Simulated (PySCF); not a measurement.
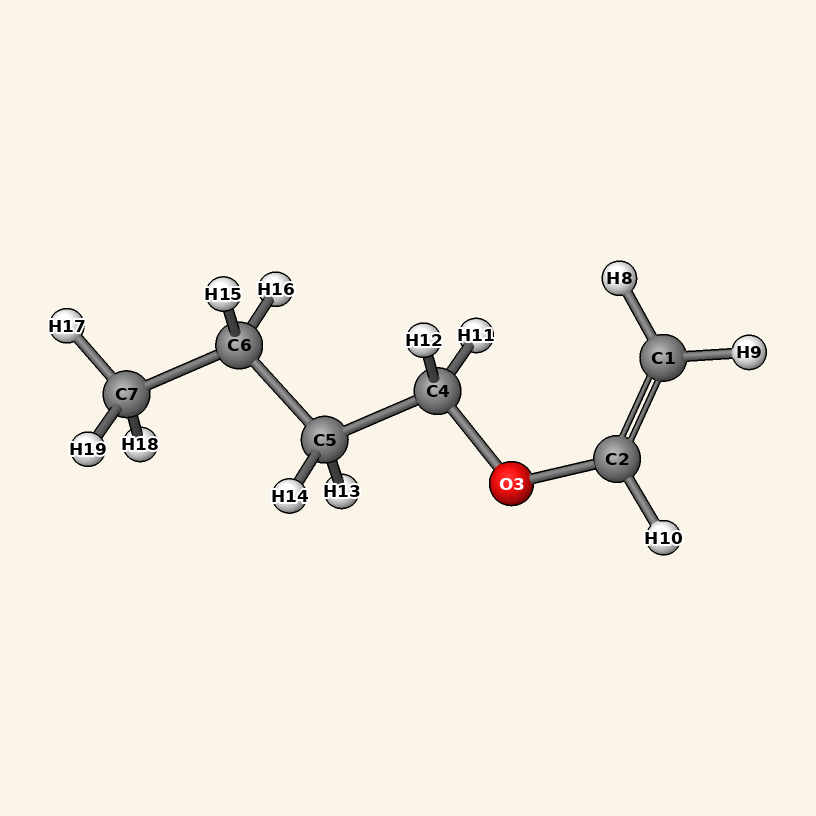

The questions are on isotropic NMR shieldings of the C atoms. The geometry was computed by an optimisation with GFN2-xTB. No frequency run is at hand to confirm it as a minimum. Properties computed with GIAO PBE0/pcSseg-1 NMR shielding, non-relativistic, gas phase (PySCF 2.14.0).

List the isotropic NMR shieldings of the C atoms.

| atom | σ (ppm) |
| --- | --- |
| C1 | 100.3 |
| C2 | 26.7 |
| C4 | 116.7 |
| C5 | 150.5 |
| C6 | 164.2 |
| C7 | 170.0 |

Time and hardware: the PBE0/pcSseg-1 NMR shielding run behind this (19 atoms in its input) took 40 s (wall time) on one thread (processor not recorded).
